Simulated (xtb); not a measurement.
Run report: GeNH4S, calculation of the molecule and its ions

System: GeNH4S, multiplicity 2.
Method: GFN1-xTB (xtb 6.7.1).

The geometry was optimised with GFN1-xTB.

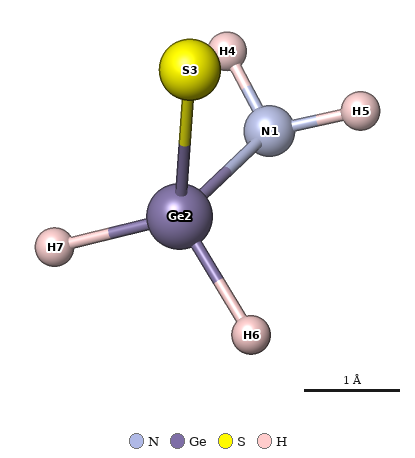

The structure as given in the input (ball-and-stick view, seen at a tilt; atoms are numbered from 1 in the order of the input). Sticks mark near contacts. Bond lengths as drawn: Ge–H 1.48 Å, Ge–N 1.88 Å, Ge–S 2.12 Å and H–N 1.01 Å.

Input file (mol.xyz):
```
7
start
N     -0.86242     0.36948    -0.60910
Ge     0.63111     0.07712     0.49102
S      0.69299    -2.02594     0.26405
H     -0.72874     0.11674    -1.57568
H     -1.71641    -0.05250    -0.27941
H      0.26379     0.63297     1.80984
H      1.71967     0.88213    -0.10071
```

Machine: 1 thread of Intel Xeon @ 2.50GHz (Skylake/Cascade Lake), 189 GiB of memory available, shared host.

Launch command:
```bash
xtb mol.xyz --gfn 1 -c 0 --uhf 1 --acc 10 --vipea > mol.out
```

The program's output:
```
* xtb version 6.7.1
   ID    Z sym.   atoms
    1    7 N      1
    2   32 Ge     2
    3   16 S      3
    4    1 H      4-7

           -------------------------------------------------
          |                Calculation Setup                |
           -------------------------------------------------

          program call               : xtb mol.xyz --gfn 1 -c 0 --uhf 1 --acc 10 --vipea
          coordinate file            : mol.xyz
          omp threads                :                     1

           -------------------------------------------------
          |                 G F N 1 - x T B                 |
           -------------------------------------------------

      * Hamiltonian:
        H0-scaling (s, p, d)           1.850000    2.250000    2.000000
        zeta-weighting                 0.000000
      * Dispersion:
        s8                             2.400000
        a1                             0.630000
        a2                             5.000000
        s9                             0.000000
      * Repulsion:
        kExp                           1.500000
        rExp                           1.000000
      * Coulomb:
        alpha                          2.000000
        third order                    atomic
        anisotropic                    false
      * Halogen bond correction:
        rad-scale                      1.300000
        damping                        0.440000

          ...................................................
          :                      SETUP                      :
          :.................................................:
          :  # basis functions                  32          :
          :  # atomic orbitals                  30          :
          :  # shells                           16          :
          :  # electrons                        19          :
          :  # halogen bonds                     0          :
          :  max. iterations                   250          :
          :  Hamiltonian                  GFN1-xTB          :
          :  restarted?                      false          :
          :  GBSA solvation                  false          :
          :  PC potential                    false          :
          :  electronic temp.          300.0000000     K    :
          :  accuracy                   10.0000000          :
          :  -> integral cutoff          0.2000000E+02      :
          :  -> integral neglect         0.1000000E-06      :
          :  -> SCF convergence          0.1000000E-04 Eh   :
          :  -> wf. convergence          0.2000000E-03 e    :
          :  Broyden damping             0.4000000          :
          :  net charge                          0          :
          :  unpaired electrons                  1          :
          ...................................................

 iter      E             dE          RMSdq      gap      omega  full diag
   1    -10.7393811 -0.107394E+02  0.509E+00    4.88       0.0  T
   2    -10.7479674 -0.858633E-02  0.345E+00    6.74       1.0  T
   3    -10.7461108  0.185660E-02  0.219E+00    5.05       1.0  T
   4    -10.7863724 -0.402616E-01  0.929E-01    6.29       1.0  T
   5    -10.7867333 -0.360872E-03  0.711E-01    6.23       1.0  T
   6    -10.7929598 -0.622653E-02  0.466E-02    6.03       1.0  T
   7    -10.7929703 -0.105362E-04  0.196E-02    6.03       1.9  T
   8    -10.7929740 -0.363876E-05  0.517E-03    6.02       7.3  T
   9    -10.7929742 -0.230520E-06  0.747E-04    6.02      50.6  T
  10    -10.7929742 -0.489433E-08  0.892E-05    6.02     423.9  T

   *** convergence criteria satisfied after 10 iterations ***

         #    Occupation            Energy/Eh            Energy/eV
      -------------------------------------------------------------
         1        2.0000           -0.8387550             -22.8237
       ...           ...                  ...                  ...
         4        2.0000           -0.5646979             -15.3662
         5        2.0000           -0.4917466             -13.3811
         6        2.0000           -0.4679067             -12.7324
         7        2.0000           -0.4672818             -12.7154
         8        2.0000           -0.4386012             -11.9349
         9        1.9997           -0.4197752             -11.4227
        10        1.0003           -0.4042983             -11.0015 (HOMO)
        11                         -0.1829433              -4.9781 (LUMO)
        12                         -0.1727896              -4.7018
        13                         -0.1427017              -3.8831
        14                         -0.1238764              -3.3708
        15                         -0.1072901              -2.9195
       ...                                ...                  ...
        30                          0.5564856              15.1427
      -------------------------------------------------------------
                  HL-Gap            0.2213549 Eh            6.0234 eV
             Fermi-level           -0.3528288 Eh           -9.6010 eV

 SCC (total)                   0 d,  0 h,  0 min,  0.014 sec
 SCC setup                      ...        0 min,  0.000 sec (  1.205%)
 Dispersion                     ...        0 min,  0.000 sec (  0.409%)
 classical contributions        ...        0 min,  0.000 sec (  0.179%)
 integral evaluation            ...        0 min,  0.003 sec ( 24.402%)
 iterations                     ...        0 min,  0.004 sec ( 30.626%)
 molecular gradient             ...        0 min,  0.006 sec ( 40.398%)
 printout                       ...        0 min,  0.000 sec (  2.500%)

         :::::::::::::::::::::::::::::::::::::::::::::::::::::
         ::                     SUMMARY                     ::
         :::::::::::::::::::::::::::::::::::::::::::::::::::::
         :: total energy             -10.722418219066 Eh    ::
         :: gradient norm              0.000115284588 Eh/a0 ::
         :: HOMO-LUMO gap              6.023374530017 eV    ::
         ::.................................................::
         :: SCC energy               -10.792974211470 Eh    ::
         :: -> electrostatic           0.024812968690 Eh    ::
         :: repulsion energy           0.072665704896 Eh    ::
         :: dispersion energy         -0.002109712492 Eh    ::
         :: halogen bond corr.         0.000000000000 Eh    ::
         :: add. restraining           0.000000000000 Eh    ::
         :: total charge               0.000000000001 e     ::
         :::::::::::::::::::::::::::::::::::::::::::::::::::::

           -------------------------------------------------
          |        vertical delta SCC IP calculation        |
           -------------------------------------------------

 iter      E             dE          RMSdq      gap      omega  full diag
   1    -10.2137130 -0.102137E+02  0.264E+00    0.42       0.0  T
   2     -9.8472789  0.366434E+00  0.585E+00    0.14       1.0  T
   3    -10.2039594 -0.356681E+00  0.233E+00    0.60       1.0  T
   4    -10.2156860 -0.117266E-01  0.193E+00    0.35       1.0  T
   5    -10.2273485 -0.116626E-01  0.167E+00    0.24       1.0  T
   6    -10.2564766 -0.291280E-01  0.354E-01    0.11       1.0  T
   7    -10.1629693  0.935073E-01  0.278E+00    0.03       1.0  T
   8    -10.2318608 -0.688915E-01  0.138E+00    0.34       1.0  T
   9    -10.2485286 -0.166679E-01  0.864E-01    0.24       1.0  T
  10    -10.2531362 -0.460753E-02  0.608E-01    0.17       1.0  T
  11    -10.2552972 -0.216105E-02  0.422E-01    0.14       1.0  T
  12    -10.2571630 -0.186582E-02  0.124E-01    0.11       1.0  T
  13    -10.2572291 -0.661199E-04  0.958E-02    0.11       1.0  T
  14    -10.2572454 -0.163046E-04  0.862E-02    0.09       1.0  T
  15    -10.2573084 -0.629359E-04  0.468E-02    0.10       1.0  T
  16    -10.2573185 -0.101197E-04  0.373E-02    0.10       1.0  T
  17    -10.2573319 -0.134548E-04  0.166E-02    0.10       2.3  T
  18    -10.2573347 -0.276336E-05  0.720E-03    0.10       5.2  T
  19    -10.2573353 -0.625064E-06  0.158E-04    0.10     239.6  T
  20    -10.2573353  0.205842E-08  0.443E-04    0.10      85.3  T
     SCC iter.                  ...        0 min,  0.007 sec
     gradient                   ...        0 min,  0.006 sec
------------------------------------------------------------------------
empirical IP shift (eV):    4.8455
delta SCC IP (eV):    9.7300
------------------------------------------------------------------------
           -------------------------------------------------
          |        vertical delta SCC EA calculation        |
           -------------------------------------------------

 iter      E             dE          RMSdq      gap      omega  full diag
   1    -10.9833152 -0.109833E+02  0.479E+00    6.35       0.0  T
   2    -11.0342972 -0.509820E-01  0.226E+00    4.85       1.0  T
   3    -11.0191412  0.151560E-01  0.262E+00    6.35       1.0  T
   4    -11.0672554 -0.481141E-01  0.123E+00    5.53       1.0  T
   5    -11.0678311 -0.575761E-03  0.407E-01    5.41       1.0  T
   6    -11.0676429  0.188223E-03  0.247E-01    5.38       1.0  T
   7    -11.0680195 -0.376554E-03  0.218E-02    5.47       1.7  T
   8    -11.0680238 -0.433282E-05  0.958E-03    5.46       3.9  T
   9    -11.0680243 -0.467481E-06  0.343E-03    5.46      11.0  T
  10    -11.0680243 -0.724001E-07  0.433E-04    5.46      87.4  T
  11    -11.0680243 -0.232504E-09  0.384E-04    5.46      98.5  T
     SCC iter.                  ...        0 min,  0.004 sec
     gradient                   ...        0 min,  0.006 sec
------------------------------------------------------------------------
empirical EA shift (eV):    4.8455
delta SCC EA (eV):    2.6390
------------------------------------------------------------------------
           -------------------------------------------------
          |                Property Printout                |
           -------------------------------------------------

    * Orbital Energies and Occupations

         #    Occupation            Energy/Eh            Energy/eV
      -------------------------------------------------------------
         1        2.0000           -0.5634507             -15.3323
         2        2.0000           -0.5185154             -14.1095
         3        2.0000           -0.3743630             -10.1869
         4        2.0000           -0.3290343              -8.9535
         5        2.0000           -0.2683143              -7.3012
         6        2.0000           -0.2611391              -7.1060
         7        2.0000           -0.2340779              -6.3696
         8        2.0000           -0.1903974              -5.1810
         9        2.0000           -0.1652372              -4.4963
        10        2.0000           -0.1484182              -4.0387 (HOMO)
        11                          0.0522599               1.4221 (LUMO)
        12                          0.0646472               1.7591
        13                          0.0878030               2.3892
        14                          0.1072728               2.9190
        15                          0.1182307               3.2172
        16                          0.1319282               3.5899
        17                          0.1483038               4.0356
        18                          0.1534968               4.1769
        19                          0.2005913               5.4584
        20                          0.2201511               5.9906
        21                          0.2594574               7.0602
       ...                                ...                  ...
        30                          0.7772348              21.1496
      -------------------------------------------------------------
                  HL-Gap            0.2006780 Eh            5.4607 eV
             Fermi-level           -0.0480791 Eh           -1.3083 eV

  Mulliken/CM5 charges         n(s)   n(p)   n(d)
     1N    -0.58995 -1.02292   1.479  4.111  0.000
     2Ge   -0.00140 -0.09229   1.186  2.156  0.660
     3S    -0.47433 -0.47614   1.932  4.553 -0.011
     4H     0.14719  0.33817   0.853  0.000  0.000
     5H     0.14718  0.33816   0.853  0.000  0.000
     6H    -0.11435 -0.04249   1.114  0.000  0.000
     7H    -0.11435 -0.04249   1.114  0.000  0.000

Wiberg/Mayer (AO) data.
largest (>0.10) Wiberg bond orders for each atom

 ---------------------------------------------------------------------------
     #   Z sym  total        # sym  WBO       # sym  WBO       # sym  WBO
 ---------------------------------------------------------------------------
     1   7 N    2.954 --     5 H    0.965     4 H    0.965     2 Ge   0.947
     2  32 Ge   4.780 --     3 S    1.930     1 N    0.947     6 H    0.938
                             7 H    0.938
     3  16 S    2.063 --     2 Ge   1.930
     4   1 H    0.996 --     1 N    0.965
     5   1 H    0.996 --     1 N    0.965
     6   1 H    0.995 --     2 Ge   0.938
     7   1 H    0.995 --     2 Ge   0.938
 ---------------------------------------------------------------------------

Topologies differ in total number of bonds
Writing topology from bond orders to xtbtopo.mol

 dipole moment from electron density (au)
     X       Y       Z
  -1.1137   1.8594  -0.6064  total (Debye):    5.721

           -------------------------------------------------
          | TOTAL ENERGY              -10.997468347132 Eh   |
          | GRADIENT NORM               0.044116926207 Eh/α |
          | HOMO-LUMO GAP               5.460726674000 eV   |
           -------------------------------------------------

------------------------------------------------------------------------
------------------------------------------------------------------------
 total:
 *  cpu-time:     0 d,  0 h,  0 min,  0.057 sec
 * ratio c/w:     1.000 speedup
 SCF:
 *  cpu-time:     0 d,  0 h,  0 min,  0.044 sec
 * ratio c/w:     1.000 speedup
```

Standard error:
```
normal termination of xtb
```

Summary:

| quantity | value |
| --- | --- |
| outcome | converged |
| electrons treated | 19 |
| total energy | −10.722418 hartree |
| dispersion energy | −0.002110 hartree |
| basis functions | 32 |
| peak memory | 0.072 GiB |

Notes:

Settings chosen away from the usual ones: method = gfn1-xtb; task = vipea; x = {"accuracy": 10}; geo = {"prev": "A"}. These settings are looser than, or depart from, a standard set-up, so the numbers are not reference values for this system. The record of the run, not the program, notes: no spin polarisation: high-spin states lie too high.
